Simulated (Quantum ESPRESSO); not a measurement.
# Si/GaAs(110) interfaces, stepped through the in-plane cubic lattice constant, part 4 of 11

Aim: how the results for Si/GaAs(110) interfaces change with the in-plane cubic lattice constant.

Quantum ESPRESSO 7.5; plane-wave DFT, LDA, GBRV ultrasoft pseudopotentials.

So far. Step 5 (Variable-cell relaxation, 5.332 Å):  The last row is no step: it is a fresh SCF in the final cell with a new plane-wave basis, -0 meV from the row before.

## 6. Self-consistent run, 5.332 Å

The input, m0.bulk.in:

```
&control
  prefix = 'm0.bulk'
  outdir = './out'
  pseudo_dir = './pseudo'
  calculation = 'scf'
  tprnfor = .true.
/
&system
  ibrav = 0
  nat = 4
  ntyp = 2
  ecutwfc = 40
  ecutrho = 200
  occupations = 'smearing'
  smearing = 'fd'
  degauss = 0.002
  nbnd = 28
/
&electrons
  conv_thr = 1e-09
  mixing_beta = 0.4
  electron_maxstep = 120
/
ATOMIC_SPECIES
  Ga  69.7230  ga_lda_v1.4.uspp.F.UPF
  As  74.9216  as_lda_v1.uspp.F.UPF
CELL_PARAMETERS angstrom
  5.33200000000000 0.00000000000000 0.00000000000000
  0.00000000000000 3.77029335700000 0.00000000000000
  0.00000000000000 0.00000000000000 4.13672429200000
ATOMIC_POSITIONS crystal
  Ga  -0.009440004800 0.000000000000 0.000000000000
  As  0.259439928600 0.500000000000 0.000000000000
  Ga  0.490560253100 0.500000000000 0.500000000000
  As  0.759439823100 0.000000000000 0.500000000000
K_POINTS automatic
  6 8 8 0 0 0
```

Command:

```sh
$ OMP_NUM_THREADS=1 mpirun -n 4 pw.x -nk 4 -in m0.bulk.in > m0.bulk.out
```

The log of the run:

```text
[banner, memory and clock lines left out]
Program PWSCF v.7.5 starts
[citation notice left out]

[...]
Message from routine setup:
[...]
bravais-lattice index     =            0
     lattice parameter (alat)  =      10.0760  a.u.
     unit-cell volume          =     561.2010 (a.u.)^3
     number of atoms/cell      =            4
     number of atomic types    =            2
     number of electrons       =        48.00
     number of Kohn-Sham states=           28
     kinetic-energy cutoff     =      40.0000  Ry
     charge density cutoff     =     200.0000  Ry
     scf convergence threshold =      1.0E-09
     mixing beta               =       0.4000
     number of iterations used =            8  plain     mixing
     Exchange-correlation= SLA  PZ   NOGX NOGC
                           (   1   1   0   0   0   0   0)

[...]
PseudoPot. # 1 for Ga read from file:
     ./pseudo/ga_lda_v1.4.uspp.F.UPF
     Pseudo is Ultrasoft + core correction, Zval = 19.0
     Generated by new atomic code, or converted to UPF format
     Using radial grid of  871 points,  6 beta functions with:
                l(1) =   0
                l(2) =   0
                l(3) =   1
                l(4) =   1
                l(5) =   2
                l(6) =   2
     Q(r) pseudized with  8 coefficients,  rinner =    1.250   1.250   1.250
                                                       1.250   1.250

     PseudoPot. # 2 for As read from file:
     ./pseudo/as_lda_v1.uspp.F.UPF
     Pseudo is Ultrasoft + core correction, Zval =  5.0
     Generated by new atomic code, or converted to UPF format
     Using radial grid of  875 points,  6 beta functions with:
                l(1) =   0
                l(2) =   0
                l(3) =   1
                l(4) =   1
                l(5) =   2
                l(6) =   2
     Q(r) pseudized with  8 coefficients,  rinner =    1.300   1.300   1.300
                                                       1.300   1.300

     atomic species   valence    mass     pseudopotential
     Ga               19.00    69.72300     Ga( 1.00)
     As                5.00    74.92160     As( 1.00)

      4 Sym. Ops. (no inversion) found

[...]
number of k points=   100  Fermi-Dirac smearing, width (Ry)=  0.0020

     Number of k-points >= 100: set verbosity='high' to print them.

     Dense  grid:    26819 G-vectors     FFT dimensions: (  45,  36,  36)

     Smooth grid:    19207 G-vectors     FFT dimensions: (  45,  30,  32)

     Initial potential from superposition of free atoms

     starting charge      45.9996, renormalised to      48.0000
     Starting wfcs are   32 randomized atomic wfcs

     per-process dynamical memory:    51.6 Mb

     Self-consistent Calculation

     iteration #  1     ecut=    40.00 Ry     beta= 0.40
     Davidson diagonalization with overlap
     ethr =  1.00E-02,  avg # of iterations =  3.4

     total energy              =    -904.38602937 Ry
     estimated scf accuracy    <      13.24157332 Ry

     iteration #  2     ecut=    40.00 Ry     beta= 0.40
[...]
total energy              =    -909.51336100 Ry
     estimated scf accuracy    <       1.59662153 Ry

     iteration #  3     ecut=    40.00 Ry     beta= 0.40
[...]
total energy              =    -909.58013546 Ry
     estimated scf accuracy    <       0.15995482 Ry

     iteration #  4     ecut=    40.00 Ry     beta= 0.40
[...]
total energy              =    -909.63037456 Ry
     estimated scf accuracy    <       0.00814292 Ry

     iteration #  5     ecut=    40.00 Ry     beta= 0.40
[...]
total energy              =    -909.63154037 Ry
     estimated scf accuracy    <       0.00034517 Ry

     iteration #  6     ecut=    40.00 Ry     beta= 0.40
[...]
c_bands:  1 eigenvalues not converged
[...]
total energy              =    -909.63167000 Ry
     estimated scf accuracy    <       0.00006166 Ry

     iteration #  7     ecut=    40.00 Ry     beta= 0.40
[...]
total energy              =    -909.63168663 Ry
     estimated scf accuracy    <       0.00000157 Ry

     iteration #  8     ecut=    40.00 Ry     beta= 0.40
[...]
total energy              =    -909.63168794 Ry
     estimated scf accuracy    <       0.00000310 Ry

     iteration #  9     ecut=    40.00 Ry     beta= 0.40
[...]
total energy              =    -909.63168887 Ry
     estimated scf accuracy    <       0.00000012 Ry

     iteration # 10     ecut=    40.00 Ry     beta= 0.40
[...]
End of self-consistent calculation

     Number of k-points >= 100: set verbosity='high' to print the bands.

     the Fermi energy is     8.4083 ev

!    total energy              =    -909.63168890 Ry
     estimated scf accuracy    <          5.0E-10 Ry
     smearing contrib. (-TS)   =      -0.00003094 Ry
     internal energy E=F+TS    =    -909.63165796 Ry

     The total energy is F=E-TS. E is the sum of the following terms:
     one-electron contribution =    -797.07278325 Ry
     hartree contribution      =     415.44621140 Ry
     xc contribution           =    -157.95525939 Ry
     ewald contribution        =    -370.04982672 Ry

     convergence has been achieved in  10 iterations

     Forces acting on atoms (cartesian axes, Ry/au):

     atom    1 type  1   force =     0.00487689    0.00000000    0.00000000
     atom    2 type  2   force =    -0.00488630    0.00000000    0.00000000
     atom    3 type  1   force =     0.00489040    0.00000000    0.00000000
     atom    4 type  2   force =    -0.00488099    0.00000000    0.00000000

     Total force =     0.009767     Total SCF correction =     0.000170

[...]
```

Elapsed: 32 s, on 4 MPI ranks of Arm Neoverse V1, shared host; peak memory 0.41 GiB.

Numbers from this step:

| Quantity | Value |
| --- | --- |
| free energy | -12376.1696 eV |
| energy at zero smearing | -12376.1694 eV |
| Fermi energy | 8.408 eV |
| valence top, on the run's zero | 8.374 eV |
| conduction bottom, on the run's zero | 8.466 eV |
| gap by band count | 0.09256 eV |

## 7. Electrostatic potential, 5.332 Å

The input, m0.bulk.pot.in:

```
&inputpp
  prefix = 'm0.bulk'
  outdir = './out'
  filplot = 'm0.bulk.pot.dat'
  plot_num = 11
/
```

Command:

```sh
$ OMP_NUM_THREADS=1 mpirun -n 4 pp.x -in m0.bulk.pot.in > m0.bulk.pot.out
```

The log of the run:

```text
[banner, memory and clock lines left out]
Program POST-PROC v.7.5 starts

          URL

     ./out/m0.bulk.save/

     IMPORTANT: XC functional enforced from input :
     Exchange-correlation= PZ
                           (   1   1   0   0   0   0   0)
     Any further DFT definition will be discarded
     Please, verify this is what you really want

     Calling punch_plot, plot_num =  11
     Writing data to file  m0.bulk.pot.dat
     Message from routine chdens:
     namelist plot not found or invalid, exiting
```

The job ended after 0.85 s (4 MPI ranks; peak memory 0.09 GiB).

Electrostatic potential energy of an electron; zero at the highest filled level of the SCF mesh. Table of potential energy, planar mean by z:

| z (Å) | potential energy, planar mean (eV) |
| --- | --- |
| 0.00 | 9.43 |
| 0.34 | 3.19 |
| 0.57 | -1.89 |
| 0.92 | -0.323 |
| 1.26 | -1.07 |
| 1.49 | -1.89 |
| 1.84 | 6.38 |
| 2.18 | 8.62 |
| 2.53 | 0.0723 |
| 2.76 | -2.04 |
| 3.10 | -0.109 |
| 3.45 | -2.04 |
| 3.68 | 0.0723 |
| 4.02 | 8.62 |

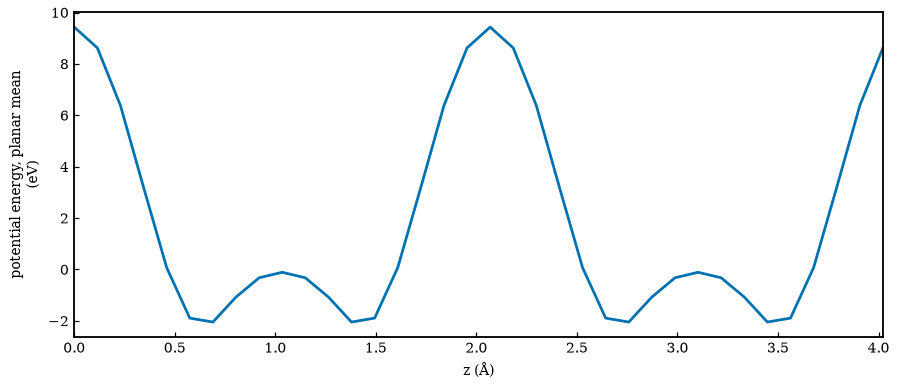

Potential energy, planar mean, plotted against z.

(Part 4 of 11 ends here.)

[Logs are printed without paths, hosts, clocks, repeated set-up lines and the standing remarks that a program may print on its own settings, such as how far it seeks lower states.]

[Hosts, paths, dates, database ids (printed as entryN), source tags and the programs' standing remarks are cut or masked in the printed files.]

[Maps of the electrostatic potential energy from the unnamed code leave out the sawtooth potential of an applied field or a dipole correction, so their vacuum need not be flat; planar profiles and work functions include it.]
